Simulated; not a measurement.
# Dielectric response of BaS (110) films, part 2 of 5

Aim: the electronic and static ε of rocksalt BaS (110) from films of several thicknesses in a field.

Plane-wave DFT, r2SCAN, built-in PAW.

So far. Step 2 (Relaxing the film, 10 atoms, units 5): The gap is 2.03 eV, with the valence edge 3.86 eV and the conduction edge 1.83 eV under the upper vacuum level.

**3. The relaxed film, single point, 10 atoms, units 5**

The film was relaxed beforehand; a single point on the relaxed positions gives its levels and potential.

Contents of input.yaml:

```yaml
crystal:
  lattice:
    - [4.51841233, 0.0, 0.0]
    - [0.0, 6.39, 0.0]
    - [0.0, 0.0, 27.0368246636]
  atoms:
    - { symbol: Ba, position: [0.5, 0.5, 0.336344957] }
    - { symbol: S, position: [0.5, 0.0, 0.3356990449] }
    - { symbol: Ba, position: [0.0, 0.0, 0.4133888605] }
    - { symbol: S, position: [0.0, 0.5, 0.4133235423] }
    - { symbol: Ba, position: [0.5, 0.5, 0.4999999999] }
    - { symbol: S, position: [0.5, 0.0, 0.5000000002] }
    - { symbol: Ba, position: [0.0, 0.0, 0.5866111393] }
    - { symbol: S, position: [0.0, 0.5, 0.5866764578] }
    - { symbol: Ba, position: [0.5, 0.5, 0.663655043] }
    - { symbol: S, position: [0.5, 0.0, 0.6643009551] }
kpoints:
  mp_grid: { grid: [6, 4, 1] }
hamiltonian:
  xc: r2scan
scf:
  occupations: { method: fixed }
  convergence: { dr2_threshold: 1.0e-09 }
efield:
  axis: 3
  dipole_correction: true
  ramp_position: 0.97
  ramp_width: 0.06
output:
  eigenvalues: true
  write_potential: true
  write_density: true
  volumetric_format: npy
```

On the command line:

```console
dft run input.yaml --threads 4 --pin off --max-ram 8192MiB --backend cpu --events-out ev --progress --plain --runs-dir out
```

Numbers of over 12 decimals in the logs are rounded to 6 here.

The log of the run:

```text
[...]
Crystal: 10 atoms, lattice volume = 780.625 Å³
Basis set: ecut = 500 eV, 19829 PW (Γ), exchange–correlation on 144×192×800 points (64 copies of the dense FFT grid, shifted against one another)
Bands: 50, of which v1, the nominal top of the filled ones, is band 40 counted from 1 (39 counted from 0)
Symmetry: 4 space group operations
k-points: 12 of 24
[...]
SCF iter   1: F=—  HF=-34372.676448 eV  |F-HF|=—  |Δ(HF+E_count)|=         —  Δρ=2.83e-3  dr2=1.05e-1  dr2_τ=2.99e-2  ethr=1.77e-3  p=-0.000 e·Å  D=-8.22e-10 V/Å  ΔV_dip=0.00 eV  dr2_dipole=3.54e-10  V_vac-E_F(+/−)=4.10/4.10 eV  ⟨swp⟩=8.4  Hψ=3086  notcnv=0  defer=98
[...]
SCF iter  10: F=-34372.928148 eV  HF=-34372.928148 eV  |F-HF|=5.31e-10  |Δ(HF+E_count)|=   2.31e-9  Δρ=1.74e-7  dr2=2.57e-10  dr2_τ=1.28e-11  ethr=1.25e-12  p=-0.000 e·Å  D=-1.43e-8 V/Å  ΔV_dip=0.00 eV  dr2_dipole=6.07e-15  V_vac-E_F(+/−)=3.86/3.86 eV  ⟨swp⟩=23.5  Hψ=3808  notcnv=0
SCF 1 converged in 10 iterations: F = -34372.928148 eV  dr2 = 2.57e-10
[...]
SCF converged after 10 iterations
[...]
Free energy (F): -34372.928148 eV
[...]
Internal energy: -34372.928148 eV  (E = F + TS)
E sigma→0 (E₀):  -34372.928148 eV
Fermi energy:    0.375639 eV
Dipole field:    D = 0.000000 V/Å  (p = 0.000000 e·Å, saw-weighted, corrected)
Work function:   Φ+ = 3.8614 eV   Φ− = 3.8614 eV
[...]
--- Band table (eV; the first three rows and the last of 12) ---
  k-point 0: bands = [... 36 lower, -0.0011, 0.1066, 0.1755, 0.3756, 2.4084, 2.9738, 3.1810, 3.4083, ... 6 higher]
  k-point 1: bands = [... 36 lower, -0.3321, 0.0498, 0.1190, 0.3152, 2.4935, 3.1372, 3.2772, 3.4750, ... 6 higher]
  k-point 2: bands = [... 36 lower, -0.3795, -0.0053, 0.0657, 0.2592, 2.5996, 3.3227, 3.3717, 3.5855, ... 6 higher]
  k-point 11: bands = [... 36 lower, -0.4077, -0.2386, -0.0756, -0.0337, 3.8038, 3.8205, 4.3009, 4.3582, ... 6 higher]
```

Run time: 42 s. Hardware: 4 threads of Arm Neoverse V1, shared host; peak memory 2.7 GiB.

In the SCF lines HF is the Harris–Foulkes energy and dr2 the Hartree energy of the density residual, in eV; the loop may stop once dr2 is under the threshold and the program's other checks hold. Hψ counts applications of the Hamiltonian.

Numbers from this step:

```
dipole along the normal : 1.67e-7 e·Å
```

Running mean over 2.259 Å of the planar mean; the ramp of the sawtooth is left out. Electron's electrostatic potential energy less the highest filled level against z:

```
z (Å)  electron's electrostatic potential energy less the highest filled level (eV)
    4                                                                          3.86
    6                                                                          3.83
    8                                                                         0.487
   10                                                                         -3.07
   12                                                                         -2.19
   14                                                                         -2.32
   16                                                                         -2.61
   18                                                                         -2.32
   20                                                                          3.42
   22                                                                          3.86
```

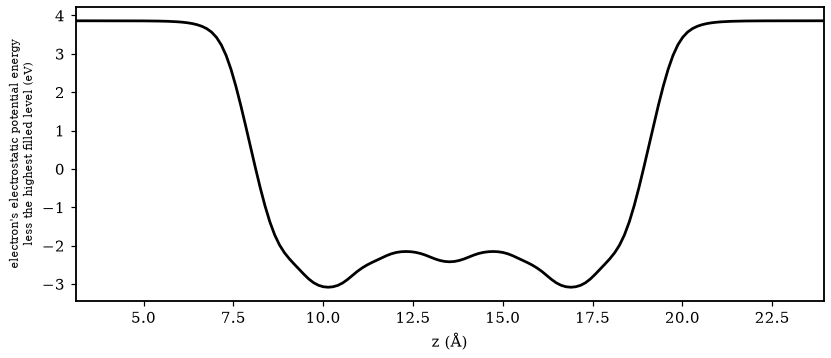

Electron's electrostatic potential energy less the highest filled level against z.

The gap is 2.03 eV, with the valence edge 3.86 eV and the conduction edge 1.83 eV under the upper vacuum level.

**4. Single point, 10 atoms, units 5, field 0.1 V/Å**

A sawtooth potential applies the field, turning back in the middle of the vacuum. With the dipole correction the typed value is the field outside the slab. The induced dipole is small, so the SCF threshold is tight.

Edit input.yaml of step 3 so:

```diff
@@ -22,3 +22,3 @@
   occupations: { method: fixed }
-  convergence: { dr2_threshold: 1.0e-09 }
+  convergence: { dr2_threshold: 1.0e-10 }
 efield:
@@ -28,4 +28,4 @@
   ramp_width: 0.06
+  amplitude: 0.1
 output:
-  eigenvalues: true
   write_potential: true
```

The log of the run:

```text
[...]
Crystal: 10 atoms, lattice volume = 780.625 Å³
Basis set: ecut = 500 eV, 19829 PW (Γ), exchange–correlation on 144×192×800 points (64 copies of the dense FFT grid, shifted against one another)
Bands: 50, of which v1, the nominal top of the filled ones, is band 40 counted from 1 (39 counted from 0)
Symmetry: 4 space group operations
k-points: 12 of 24
[...]
SCF iter   1: F=—  HF=-34372.708240 eV  |F-HF|=—  |Δ(HF+E_count)|=         —  Δρ=2.97e-3  dr2=1.79e-1  dr2_τ=3.01e-2  ethr=1.77e-3  p=-0.000 e·Å  D=-8.22e-10 V/Å  ΔV_dip=0.00 eV  dr2_dipole=4.78e-2  V_vac-E_F(+/−)=5.01/2.53 eV  ⟨swp⟩=8.1  Hψ=2991  notcnv=0  defer=102
[...]
SCF iter  11: F=-34372.935794 eV  HF=-34372.935794 eV  |F-HF|=8.73e-11  |Δ(HF+E_count)|=   1.07e-9  Δρ=5.86e-8  dr2=2.75e-11  dr2_τ=1.76e-12  ethr=1.00e-12  p=0.153 e·Å  D=3.54e-2 V/Å  ΔV_dip=-0.96 eV  dr2_dipole=1.59e-13  V_vac-E_F(+/−)=4.56/3.04 eV  ⟨swp⟩=24.2  Hψ=4156  notcnv=0
SCF 1 converged in 11 iterations: F = -34372.935794 eV  dr2 = 2.75e-11
[...]
SCF converged after 11 iterations
[...]
Free energy (F): -34372.935794 eV
[...]
Internal energy: -34372.935794 eV  (E = F + TS)
E sigma→0 (E₀):  -34372.935794 eV
Fermi energy:    0.406672 eV
Dipole field:    D = 0.035449 V/Å  (p = 0.152929 e·Å, saw-weighted, corrected)
Work function:   not extracted (applied field tilts the vacuum); planar V_es + V_field profile in the machine report
[...]
--- Band table (eV; the first three rows and the last of 12) ---
  k-point 0: bands = [... 36 lower, 0.0839, 0.1227, 0.1440, 0.4067, 2.4034, 2.8575, 3.2701, 3.4094, ... 6 higher]
  k-point 1: bands = [... 36 lower, -0.3478, 0.0670, 0.0870, 0.3467, 2.4882, 3.0081, 3.3663, 3.4939, ... 6 higher]
  k-point 2: bands = [... 36 lower, -0.3955, 0.0122, 0.0334, 0.2910, 2.5935, 3.1839, 3.4500, 3.6324, ... 6 higher]
  k-point 11: bands = [... 36 lower, -0.4436, -0.2027, -0.1561, 0.0453, 3.6680, 3.9519, 4.2887, 4.3486, ... 6 higher]
```

It took 44 s on 4 threads; peak memory 2.7 GiB.

Numbers from this step:

```
gap on the k-mesh       : 1.997 eV
dipole along the normal : 0.1529 e·Å
```

The dipole is 0.153 e·Å, and the gap on the mesh 1.997 eV.

**5. Single point, 10 atoms, units 5, field -0.1 V/Å**

Edit input.yaml of step 4 so:

```diff
@@ -28,3 +28,3 @@
   ramp_width: 0.06
-  amplitude: 0.1
+  amplitude: -0.1
 output:
```

The log of the run:

```text
[...]
Crystal: 10 atoms, lattice volume = 780.625 Å³
Basis set: ecut = 500 eV, 19829 PW (Γ), exchange–correlation on 144×192×800 points (64 copies of the dense FFT grid, shifted against one another)
Bands: 50, of which v1, the nominal top of the filled ones, is band 40 counted from 1 (39 counted from 0)
Symmetry: 4 space group operations
k-points: 12 of 24
[...]
k-point 0: bands = [... 36 lower, 0.0839, 0.1227, 0.1440, 0.4067, 2.4034, 2.8575, 3.2701, 3.4094, ... 6 higher]
  k-point 1: bands = [... 36 lower, -0.3478, 0.0670, 0.0870, 0.3467, 2.4882, 3.0081, 3.3663, 3.4939, ... 6 higher]
  k-point 2: bands = [... 36 lower, -0.3955, 0.0122, 0.0334, 0.2910, 2.5935, 3.1839, 3.4500, 3.6324, ... 6 higher]
  k-point 11: bands = [... 36 lower, -0.4436, -0.2027, -0.1561, 0.0453, 3.6680, 3.9519, 4.2887, 4.3486, ... 6 higher]
[key lines of the parts left out:]
SCF converged after 11 iterations
Free energy (F): -34372.935794 eV
Fermi energy:    0.406671 eV
Dipole field:    D = -0.035449 V/Å  (p = -0.152929 e·Å, saw-weighted, corrected)
```

Elapsed: 44 s, on 4 threads; peak memory 2.6 GiB; 2.8 min of CPU time.

The dipole is -0.153 e·Å, and the gap on the mesh 1.997 eV.

**6. Response with the atoms held, 10 atoms, units 5**

This step: plane-wave DFT, r2SCAN, built-in PAW; response to a field along the normal, atoms held.

The two fields give this film's response with the atoms held: the electronic part.

Numbers from this step:

```
equivalent conductor thickness p/(ε₀AE) : 9.584 Å
distance between the outer atoms        : 8.884 Å
thickness                               : 11.30 Å
inner field over outer field            : 0.2370
local ε in the middle                   : 4.219
```

Local field over the applied field, running mean. From the potentials at -0.1 and 0.1 V/Å; running mean over 2.259 Å, taken twice. The local field over applied field by z:

```
z (Å)  local field over applied field
    6                           0.923
    8                           0.478
   10                           0.173
   12                           0.232
   14                           0.237
   16                           0.200
   18                           0.246
   20                           0.740
   22                           0.983
```

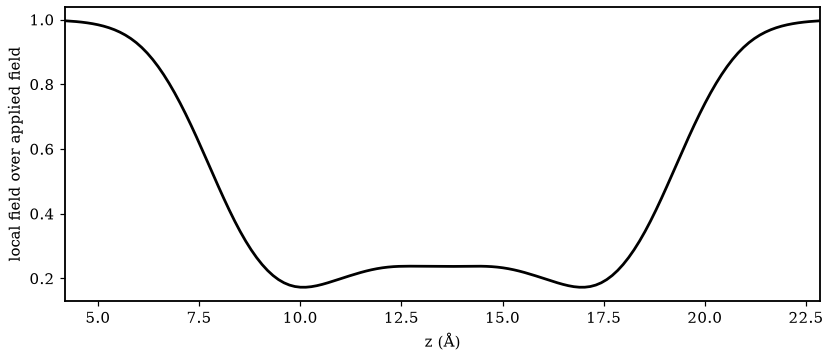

Local field over applied field, plotted against z.

The induced electron density oscillates, so the rows of the table below give means over windows of 2 Å about each position, cut where the curve ends. Its maxima inside the range that stand out by 2 % of the span (Å: e/Å³ per V/Å): 8.0: 0.00295, 10.5: -1.1e-4, 12.7: 9.3e-4, 15.1: 7.6e-4, 17.2: 5.2e-4. Its minima: 9.9: -5.2e-4, 11.9: -7.6e-4, 14.3: -9.3e-4, 16.5: 1.1e-4, 19.1: -0.00295.

Electrons, planar mean, per unit field. The induced electron density by z; means over each step:

```
z (Å)  induced electron density (e/Å³ per V/Å)
    6                                   4.2e-4
    8                                  0.00192
   10                                  -1.0e-4
   12                                  -7.4e-5
   14                                  -1.9e-4
   16                                   3.7e-4
   18                                  -7.5e-4
   20                                 -0.00150
   22                                  -9.4e-5
```

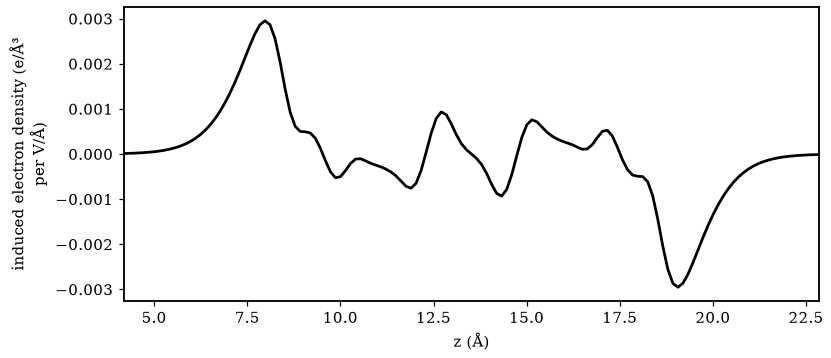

Induced electron density, plotted against z.

By hand: between -0.1 and 0.1 V/Å the dipole changes by 0.3059 e·Å, a slope of 1.529 e·Å²/V. A perfect conductor of thickness t has p = ε₀AEt, so t = 180.95 × 1.529 / 28.873 = 9.58 Å (e/ε₀ = 180.95 V·Å, A in Å²).

The induced dipole is that of a conductor 9.58 Å thick.

**7. Field on, atoms free, 10 atoms, field 0.05 V/Å**

This step: plane-wave DFT, r2SCAN, built-in PAW.

Now the atoms may follow the field. A weak field makes forces of meV/Å to tens of meV/Å, so the force tolerance is set well below the usual one.

Edit input.yaml of step 5 so:

```diff
@@ -28,3 +28,6 @@
   ramp_width: 0.06
-  amplitude: -0.1
+  amplitude: 0.05
+relax:
+  f_tol: 0.0006
+  max_steps: 70
 output:
```

The log of the run:

```text
[...]
Crystal: 10 atoms, lattice volume = 780.625 Å³
Basis set: ecut = 500 eV, 19829 PW (Γ), exchange–correlation on 144×192×800 points (64 copies of the dense FFT grid, shifted against one another)
Bands: 50, of which v1, the nominal top of the filled ones, is band 40 counted from 1 (39 counted from 0)
Symmetry: 4 space group operations
k-points: 12 of 24
[...]
SCF iter   1: F=—  HF=-34372.684061 eV  |F-HF|=—  |Δ(HF+E_count)|=         —  Δρ=2.87e-3  dr2=1.24e-1  dr2_τ=3.00e-2  ethr=1.77e-3  p=-0.000 e·Å  D=-8.22e-10 V/Å  ΔV_dip=0.00 eV  dr2_dipole=1.19e-2  V_vac-E_F(+/−)=4.59/3.35 eV  ⟨swp⟩=8.2  Hψ=2992  notcnv=0  defer=100
[...]
SCF iter  11: F=-34372.930059 eV  HF=-34372.930059 eV  |F-HF|=2.91e-11  |Δ(HF+E_count)|=  9.46e-10  Δρ=7.41e-8  dr2=4.40e-11  dr2_τ=3.23e-12  ethr=1.00e-12  p=0.076 e·Å  D=1.77e-2 V/Å  ΔV_dip=-0.48 eV  dr2_dipole=1.10e-15  V_vac-E_F(+/−)=4.22/3.46 eV  ⟨swp⟩=8.5  Hψ=3430  notcnv=0
SCF 1 converged in 11 iterations: F = -34372.930059 eV  dr2 = 4.40e-11
[...]
relax step   1: F+E_penalty+E_count = -34372.93005940 eV  Δ(F+E_penalty+E_count) = +0.000e0 eV  max|allowed force component| = 3.027e-2 eV/Å  Δτ_max = 0.0000 Å  (11 SCF iters, accepted)
[...]
SCF iter   9: F=-34372.929888 eV  HF=-34372.929888 eV  |F-HF|=2.11e-10  |Δ(HF+E_count)|=   2.28e-9  Δρ=7.99e-8  dr2=5.06e-11  dr2_τ=1.95e-12  ethr=1.00e-12  p=0.116 e·Å  D=2.69e-2 V/Å  ΔV_dip=-0.73 eV  dr2_dipole=3.97e-12  V_vac-E_F(+/−)=4.10/3.59 eV  ⟨swp⟩=7.8  Hψ=3403  notcnv=0
SCF 2 converged in 9 iterations: F = -34372.929888 eV  dr2 = 5.06e-11
relax step   2: F+E_penalty+E_count = -34372.92988818 eV  Δ(F+E_penalty+E_count) = +1.712e-4 eV  max|allowed force component| = 3.936e-2 eV/Å  Δτ_max = 0.0148 Å  (9 SCF iters, rejected (line search))
SCF iter   1: F=—  HF=-34372.928257 eV  |F-HF|=—  |Δ(HF+E_count)|=         —  Δρ=1.80e-4  dr2=8.14e-4  dr2_τ=1.72e-3  ethr=1.34e-5  p=0.116 e·Å  D=2.69e-2 V/Å  ΔV_dip=-0.73 eV  dr2_dipole=5.50e-4  V_vac-E_F(+/−)=4.10/3.59 eV  ⟨swp⟩=6.8  Hψ=1786  notcnv=0  defer=93
[...]
SCF iter   9: F=-34372.930529 eV  HF=-34372.930529 eV  |F-HF|=1.02e-10  |Δ(HF+E_count)|=  7.42e-10  Δρ=4.72e-8  dr2=1.62e-11  dr2_τ=6.70e-13  ethr=1.00e-12  p=0.095 e·Å  D=2.21e-2 V/Å  ΔV_dip=-0.60 eV  dr2_dipole=1.38e-12  V_vac-E_F(+/−)=4.17/3.52 eV  ⟨swp⟩=7.2  Hψ=3141  notcnv=0
SCF 3 converged in 9 iterations: F = -34372.930529 eV  dr2 = 1.62e-11
relax step   3: F+E_penalty+E_count = -34372.93052904 eV  Δ(F+E_penalty+E_count) = -4.696e-4 eV  max|allowed force component| = 1.550e-3 eV/Å  Δτ_max = 0.0066 Å  (9 SCF iters, accepted)
[...]
relax step   4: F+E_penalty+E_count = -34372.93052969 eV  Δ(F+E_penalty+E_count) = -6.513e-7 eV  max|allowed force component| = 6.425e-4 eV/Å  Δτ_max = 0.0002 Å  (5 SCF iters, accepted)
SCF iter   1: F=—  HF=-34372.930530 eV  |F-HF|=—  |Δ(HF+E_count)|=         —  Δρ=3.42e-6  dr2=3.16e-7  dr2_τ=3.45e-7  ethr=1.98e-9  p=0.095 e·Å  D=2.21e-2 V/Å  ΔV_dip=-0.60 eV  dr2_dipole=4.11e-10  V_vac-E_F(+/−)=4.17/3.52 eV  ⟨swp⟩=4.0  Hψ=1485  notcnv=0  defer=94
[...]
SCF iter   5: F=-34372.930530 eV  HF=-34372.930530 eV  |F-HF|=1.46e-11  |Δ(HF+E_count)|=  3.35e-10  Δρ=9.93e-8  dr2=6.54e-11  dr2_τ=1.77e-12  ethr=1.00e-12  p=0.095 e·Å  D=2.21e-2 V/Å  ΔV_dip=-0.60 eV  dr2_dipole=2.60e-12  V_vac-E_F(+/−)=4.17/3.52 eV  ⟨swp⟩=5.6  Hψ=3339  notcnv=0
SCF 5 converged in 5 iterations: F = -34372.930530 eV  dr2 = 6.54e-11
relax step   5: F+E_penalty+E_count = -34372.93052990 eV  Δ(F+E_penalty+E_count) = -2.072e-7 eV  max|allowed force component| = 1.151e-4 eV/Å  Δτ_max = 0.0001 Å  (5 SCF iters, accepted)
NSCF: frozen V_eff on 12 k-points
the search or the solves at the SCF's close may have found levels that the self-consistency loop had missed (the run counts none). By its estimate they hold under 1e-12 electrons; where the run keeps them, the occupations were computed again with them
[...]
SCF iter   2: F=-34372.930530 eV  HF=-34372.930530 eV  |F-HF|=5.82e-11  |Δ(HF+E_count)|=  2.18e-11  Δρ=5.52e-8  dr2=2.15e-11  dr2_τ=4.95e-13  ethr=1.00e-12  p=0.095 e·Å  D=2.21e-2 V/Å  ΔV_dip=-0.60 eV  dr2_dipole=4.91e-14  V_vac-E_F(+/−)=4.17/3.52 eV  ⟨swp⟩=6.3  Hψ=2684  notcnv=0
SCF 6 converged in 2 iterations: F = -34372.930530 eV  dr2 = 2.15e-11
[...]
SCF converged after 2 iterations
[...]
Free energy (F): -34372.930530 eV
[...]
Internal energy: -34372.930530 eV  (E = F + TS)
E sigma→0 (E₀):  -34372.930530 eV
Fermi energy:    0.375914 eV
Dipole field:    D = 0.022087 V/Å  (p = 0.095282 e·Å, saw-weighted, corrected)
Work function:   not extracted (applied field tilts the vacuum); planar V_es + V_field profile in the machine report
[...]
--- Forces (eV/Å), atoms counted from 1 ---
  atom   1  Ba     0.00000000     0.00000000     0.00001653
  atom   2  S      0.00000000     0.00000000     0.00002448
  atom   3  Ba     0.00000000     0.00000000    -0.00009237
  atom   4  S      0.00000000     0.00000000     0.00008364
  atom   5  Ba     0.00000000     0.00000000    -0.00011252
  atom   6  S      0.00000000     0.00000000     0.00004134
  atom   7  Ba     0.00000000     0.00000000    -0.00009106
  atom   8  S      0.00000000     0.00000000     0.00007185
  atom   9  Ba     0.00000000     0.00000000     0.00003462
  atom  10  S      0.00000000     0.00000000     0.00002230
  max |Σ_I F_I| component: 1.19e-6 eV/Å
--- Band table (eV; the first three rows and the last of 12) ---
  k-point 0: bands = [... 36 lower, 0.0069, 0.1066, 0.1751, 0.3759, 2.4083, 2.9627, 3.1886, 3.4085, ... 6 higher]
  k-point 1: bands = [... 36 lower, -0.3325, 0.0500, 0.1185, 0.3155, 2.4934, 3.1235, 3.2867, 3.4763, ... 6 higher]
  k-point 2: bands = [... 36 lower, -0.3799, -0.0051, 0.0652, 0.2596, 2.5995, 3.3031, 3.3859, 3.5890, ... 6 higher]
  k-point 11: bands = [... 36 lower, -0.4089, -0.2376, -0.0823, -0.0272, 3.7786, 3.8455, 4.3006, 4.3578, ... 6 higher]
--- Relaxed structure (5 steps of the walk, 4 accepted, 0 SCFs on fresh bases) ---
  F+E_penalty+E_count = -34372.93052990 eV   max|allowed force component| = 1.151e-4 eV/Å
  atoms:
    - { symbol: Ba, position: [0.5, 0.5, 0.336557] }
    - { symbol: S, position: [0.5, 0.0, 0.335450] }
    - { symbol: Ba, position: [0.0, 0.0, 0.413355] }
    - { symbol: S, position: [0.0, 0.5, 0.413396] }
    - { symbol: Ba, position: [0.5, 0.5, 0.500209] }
    - { symbol: S, position: [0.5, 0.0, 0.499780] }
    - { symbol: Ba, position: [0.0, 0.0, 0.586575] }
    - { symbol: S, position: [0.0, 0.5, 0.586753] }
    - { symbol: Ba, position: [0.5, 0.5, 0.663872] }
    - { symbol: S, position: [0.5, 0.0, 0.664054] }
```

Elapsed: 2.5 min, on 4 threads; peak memory 2.5 GiB; 9.6 min of CPU time.

Step by step:

```
step  energy less that of the first step (eV)  largest force component (eV/Å)
   1                                   0.0000                          0.0303
   2                                   0.0002                          0.0394
   3                                  -0.0005                          0.0015
   4                                  -0.0005                          0.0006
   5                                  -0.0005                          0.0001
```

Relaxation step 2 was tried and not accepted.

The run keeps the 4 symmetry operations that it works with, so distortions that break them were not tested.

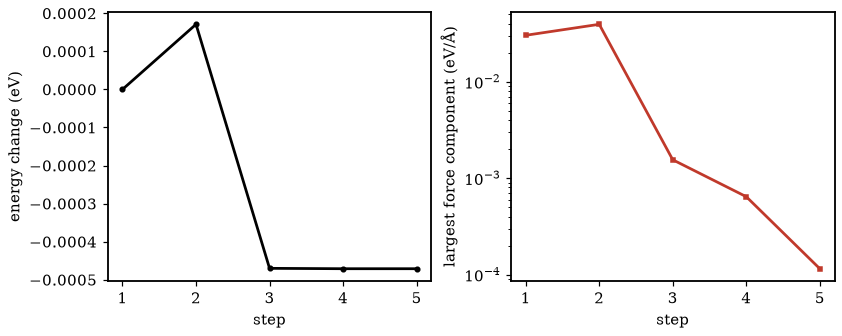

Energy and largest force along the relaxation.

The relaxed structure:

```xyz
10
Lattice="4.5184 0.0000 0.0000 0.0000 6.3900 0.0000 0.0000 0.0000 27.0368" Properties=species:S:1:pos:R:3
Ba    2.2592    3.1950    9.0994
S     2.2592    0.0000    9.0695
Ba    0.0000    0.0000   11.1758
S     0.0000    3.1950   11.1769
Ba    2.2592    3.1950   13.5241
S     2.2592    0.0000   13.5125
Ba    0.0000    0.0000   15.8591
S     0.0000    3.1950   15.8639
Ba    2.2592    3.1950   17.9490
S     2.2592    0.0000   17.9539
```

This step gave:

```yaml
gap_on_the_k_mesh: 2.032 eV
dipole_along_the_normal: 0.09528 e·Å
```

The relaxation took 5 steps and lowered the energy by 4.7e-4 eV; the largest force on the free atoms ends at 1.2e-4 eV/Å.

The dipole is 0.0953 e·Å, and the gap on the mesh 2.032 eV.

(Continued in part 3 of 5.)

[Logs are printed without paths, hosts, clocks, repeated set-up lines and the standing remarks that a program may print on its own settings, such as how far it seeks lower states.]

[Hosts, paths, dates, database ids (printed as entryN), source tags and the programs' standing remarks are cut or masked in the printed files.]

[Maps of the electrostatic potential energy from the program leave out the sawtooth potential of an applied field or a dipole correction, so their vacuum need not be flat; planar profiles and work functions include it.]
